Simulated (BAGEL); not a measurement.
**HF/3-21G (density fitting with qzvpp-jkfit) run of AlHBrF (SMILES [F][AlH][Br])**

Aim: the electronic atomisation energy of AlHBrF at HF/3-21G (density fitting with qzvpp-jkfit), from 5 runs. 

The results are computed with BAGEL 1.2.2.

25 further runs of the same task are left out: 2 for a known fault of the program, 6 that didn't finish, 17 set aside as unsound or not needed.

## Step 1: Starting point

AlHBrF: 4 atoms, total charge 0, spin state singlet. As SMILES, `[F][AlH][Br]`. Geometry: relaxed at PBE0-D4/def2-TZVP.

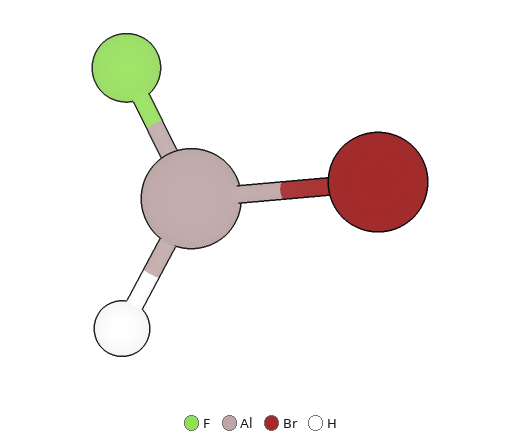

The structure, seen from a chosen angle (fluorine green, aluminium light grey, bromine red, hydrogen white).

## Step 2: The energy at HF/3-21G (density fitting with qzvpp-jkfit)

Input file job.json:

```json
{ "bagel" : [

{
  "title" : "molecule",
  "basis" : "3-21g",
  "df_basis" : "qzvpp-jkfit",
  "angstrom" : "true",
  "geometry" : [
    { "atom" : "F", "xyz" : [       0.779100,      -0.805100,       1.280100 ] },
    { "atom" : "Al", "xyz" : [       0.132300,       0.076200,       0.056400 ] },
    { "atom" : "Br", "xyz" : [      -1.566600,      -0.822700,      -1.088000 ] },
    { "atom" : "H", "xyz" : [       0.710500,       1.491300,      -0.268800 ] }
  ]
},

{ "title" : "hf" },

{ "title" : "print", "file" : "orbitals.molden", "orbitals" : "true" }

]}
```

The run is started by

```
$ BAGEL_NUM_THREADS=1 BAGEL job.json > job.out
```

What it wrote:

```text
* using 1 threads per process

  ===============================================================
  ===============================================================

  *** Geometry ***

  { "atom" : "F", "xyz" : [      1.472286,     -1.521419,      2.419038 ] },
  { "atom" : "Al", "xyz" : [      0.250011,      0.143997,      0.106581 ] },
  { "atom" : "Br", "xyz" : [     -2.960445,     -1.554678,     -2.056022 ] },
  { "atom" : "H", "xyz" : [      1.342650,      2.818149,     -0.507958 ] },

  Number of auxiliary basis functions:      489

  Since a DF basis is specified, we compute 2- and 3-index integrals:
    o Being stored without compression. Storage requirement is 0.008 GB

  Number of basis functions:       46
  Number of electrons      :       58

    * METHOD: MOLECULE                             0.17

  *** RHF ***

  === Nuclear Repulsion ===
   207.0286008445

      * DIIS with orbital gradients will be used.

  === RHF iteration (3-21g) ===
      0      -2900.13550348          0.02400724           0.04
      1      -2900.21563469          0.01489080           0.04
      2      -2900.24799940          0.00094244           0.05
      3      -2900.24840053          0.00020490           0.04
      4      -2900.24842389          0.00004387           0.05
      5      -2900.24842491          0.00001187           0.06
      6      -2900.24842499          0.00000224           0.05
      7      -2900.24842499          0.00000070           0.04
      8      -2900.24842499          0.00000021           0.04
      9      -2900.24842499          0.00000004           0.04
     10      -2900.24842499          0.00000001           0.04
    * SCF iteration converged.

    * Permanent dipole moment:
           (   -0.321827,    -0.645268,     0.088885) a.u.

    * METHOD: HF                                   0.61

    * METHOD: PRINT                                0.00

  ===============================================================
```

Wall time 1.6 s (1 thread of Intel Xeon Platinum 8488C (Sapphire Rapids), shared host); peak memory 0.079 GiB.

## Step 3: The Al atom at the same level

Input file job.json:

```json
{ "bagel": [

{
  "title": "molecule",
  "basis": "3-21g",
  "df_basis": "qzvpp-jkfit",
  "angstrom": true,
  "geometry": [
    { "atom": "Al", "xyz": [       0.000000,       0.000000,       0.000000 ] }
  ]
},

{ "title": "uhf", "nopen": 1 },

{ "title": "print", "file": "orbitals.molden", "orbitals": true }

]}
```

Run the same way, it converges to -240.55102 Eh (log not shown).

## Step 4: The Br atom at the same level

Input file input.json:

```json
{ "bagel": [

{
  "title": "molecule",
  "basis": "3-21g",
  "df_basis": "qzvpp-jkfit",
  "angstrom": true,
  "geometry": [
    { "atom": "Br", "xyz": [       0.000000,       0.000000,       0.000000 ] }
  ]
},

{ "title": "uhf", "nopen": 1 },

{ "title": "print", "file": "orbitals.molden", "orbitals": true }

]}
```

Run the same way, it converges to -2560.03410 Eh (log not shown).

## Step 5: The F atom at the same level

Input file input.json:

```json
{ "bagel": [

{
  "title": "molecule",
  "basis": "3-21g",
  "df_basis": "qzvpp-jkfit",
  "angstrom": "true",
  "geometry": [
    { "atom": "F", "xyz": [    0.000000,    0.000000,    0.000000 ] }
  ]
},
{ "title": "uhf", "nopen": 1 },
{ "title": "print", "file": "orbitals.molden", "orbitals": "true" }

]}
```

Run the same way, it converges to -98.84494 Eh (log not shown).

## Step 6: The H atom

Input file input.json:

```json
{ "bagel": [

{
  "title": "molecule",
  "basis": "3-21g",
  "df_basis": "qzvpp-jkfit",
  "angstrom": true,
  "geometry": [
    { "atom": "H", "xyz": [       0.000000,       0.000000,       0.000000 ] }
  ]
},

{
  "title": "uhf",
  "nopen": 1
},

{
  "title": "print",
  "file": "orbitals.molden",
  "orbitals": true
}

]}
```

Run the same way, it converges to -0.49620 Eh (log not shown).

## Step 7: Results

Level: HF/3-21G (density fitting with qzvpp-jkfit).

| quantity | value |
| --- | --- |
| molecule: total energy | -2900.24842 Eh |
| molecule: dipole moment | 1.85 D |
| molecule: HOMO energy | -11.52 eV |
| molecule: LUMO energy | 1.39 eV |
| molecule: HOMO–LUMO gap | 12.91 eV |
| Al atom: total energy | -240.55102 Eh |
| Al atom: dipole moment | 0.00 D |
| Al atom: ⟨S²⟩ | 0.750 |
| Br atom: total energy | -2560.03410 Eh |
| Br atom: dipole moment | 0.00 D |
| Br atom: ⟨S²⟩ | 0.750 |
| F atom: total energy | -98.84494 Eh |
| F atom: dipole moment | 0.00 D |
| F atom: ⟨S²⟩ | 0.750 |
| H atom: total energy | -0.49620 Eh |
| H atom: dipole moment | 0.00 D |
| H atom: ⟨S²⟩ | 0.750 |
| electronic atomisation energy | 8.767 eV |

What this shows: Taking the molecule apart into free atoms costs 8.77 eV (846 kJ/mol), before zero-point energy and without spin-orbit coupling. Hartree–Fock lacks the correlation of the bonding pairs, which as a rule makes this value much too low; in minimal bases other errors can mask that. The basis has no polarisation functions, which makes bonds too weak.
